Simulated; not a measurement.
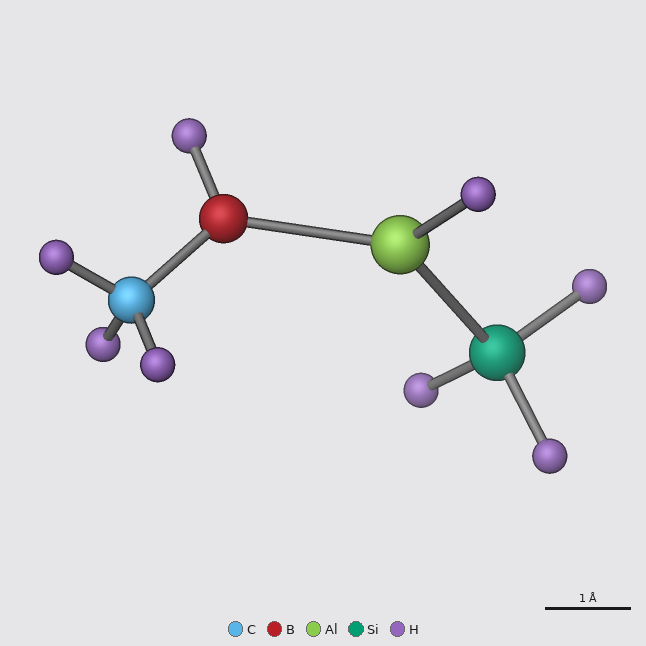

Rendered structure (ball-and-stick style). Every bond is drawn as one stick, whatever its order.

Computed geometry: PBE0-D4/def2-TZVP optimisation.

Count the atoms of each element.

CH8AlBSi, 12 atoms: 1 carbon, 8 hydrogen, 1 aluminium, 1 boron and 1 silicon.

Name functional groups in it.

Among them: Si–H bond, B–H bond.

What is its SMILES?

C[BH][AlH][SiH3]

Which point group does it belong to?

C1.

More results for the same structure follow; atom numbers are the same in all pictures, views and colours differ.

### Geometry

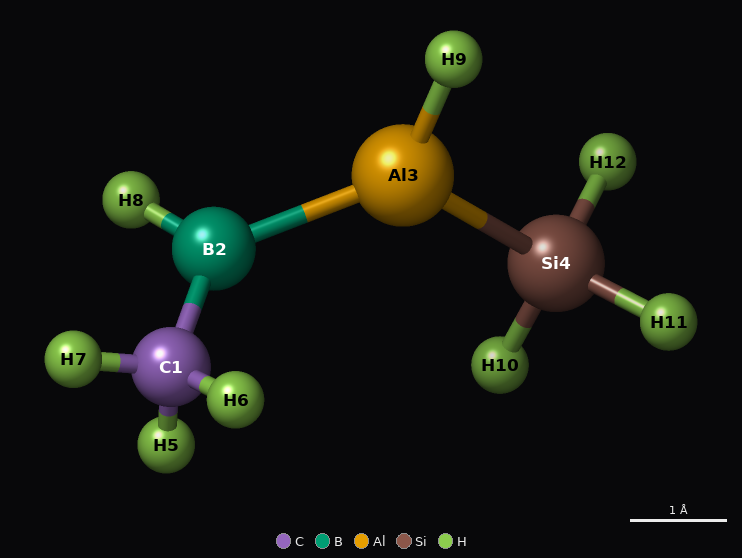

How are the neighbours of atom 3 arranged?

Al3 has 3 neighbours (B2 at 2.12, Si4 at 2.47, H9 at 1.60 Å); the arrangement is trigonal planar.

Describe the coordination of atom 1.

C1 has 4 neighbours (B2 at 1.56, H5 at 1.10, H6 at 1.09, H7 at 1.09 Å); the arrangement is tetrahedral.

How are the neighbours of atom 4 arranged?

Si4 has 4 neighbours (Al3 at 2.47, H10 at 1.49, H11 at 1.49, H12 at 1.49 Å); the arrangement is tetrahedral.

How are the neighbours of atom 2 arranged?

B2 has 3 neighbours (C1 at 1.56, Al3 at 2.12, H8 at 1.21 Å); the arrangement is trigonal planar.

What is the dihedral angle C1–B2–Al3–Si4?

84° in size, that is about perpendicular.

### Levels of theory compared

Program: an electronic-structure code.

Tabulate dipole (D), HOMO–LUMO gap (eV) at these levels: B3LYP-D4/def2-TZVPP; PBE-D4/def2-TZVPP; r2SCAN-D4/def2-TZVPP; ωB97M-V/def2-TZVPP.

```
               level  dipole (D)  HOMO–LUMO gap (eV)
 B3LYP-D4/def2-TZVPP        1.48                4.62
   PBE-D4/def2-TZVPP        1.48                3.00
r2SCAN-D4/def2-TZVPP        1.47                3.52
  ωB97M-V/def2-TZVPP        1.55                8.60
```

### Vibrations

Harmonic vibrations computed with RKS PBE0-D4/def2-TZVP at a stationary point of the same level.

List the wavenumbers.

30 modes: 34, 56, 95, 131, 165, 344, 351, 403, 453, 514, 566, 604, 782, 813, 861, 933, 942, 1029, 1107, 1295, 1417, 1468, 1876, 2183, 2191, 2198, 2530, 2984, 3078, 3130 cm⁻¹.

### Charges

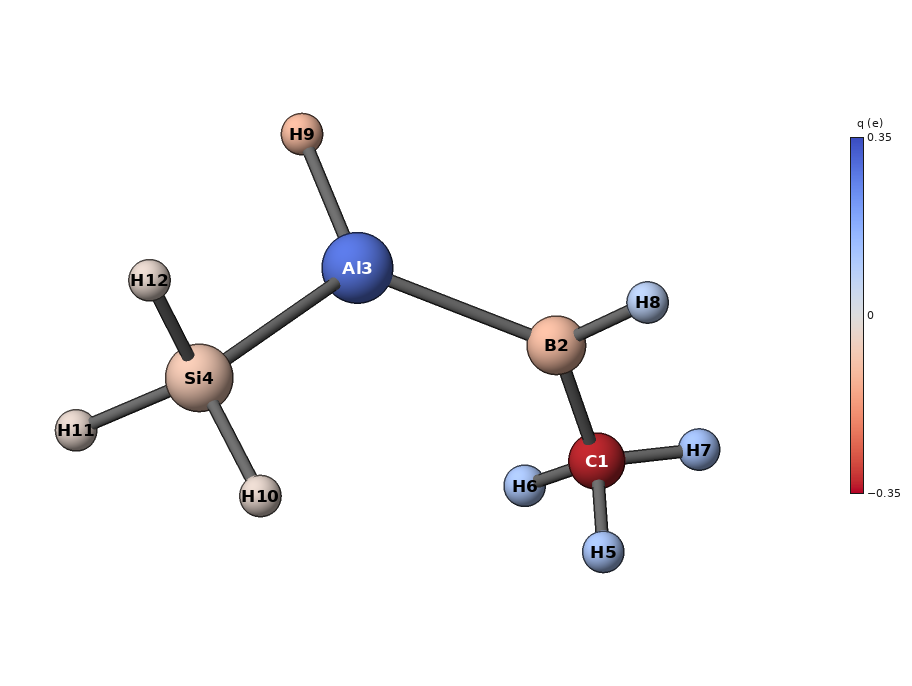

Atoms are coloured by their Mulliken charges. Method: RKS ωB97M-V/def2-TZVPP.

List the Mulliken charges.

| atom | value (e) |
| --- | --- |
| C1 | −0.33 |
| B2 | −0.10 |
| Al3 | 0.28 |
| Si4 | −0.08 |
| H5 | 0.11 |
| H6 | 0.11 |
| H7 | 0.12 |
| H8 | 0.08 |
| H9 | −0.11 |
| H10 | −0.03 |
| H11 | −0.03 |
| H12 | −0.03 |

Mulliken values depend strongly on the basis set and can even reverse the polarity of a bond.

Wall time of the runs with 12 atoms in the input: PBE-D4/def2-TZVPP single point, 8.5 s; r2SCAN-D4/def2-TZVPP single point, 17 s; B3LYP-D4/def2-TZVPP single point, 21 s; wB97M-V/def2-TZVPP single point, 59 s; PBE0-D4/def2-TZVP relaxation, 5.3 min; PBE0-D4/def2-TZVP vibrational analysis, 9.1 min. They ran on 2 threads of AMD EPYC 7571. Launch command: `dft run in.yaml --threads 2 --pin off --events-out ev --progress --plain --max-ram 4352MiB`. The times give a sense of scale, and aren't a controlled comparison. The hosts were shared with other jobs. The program was a development build.
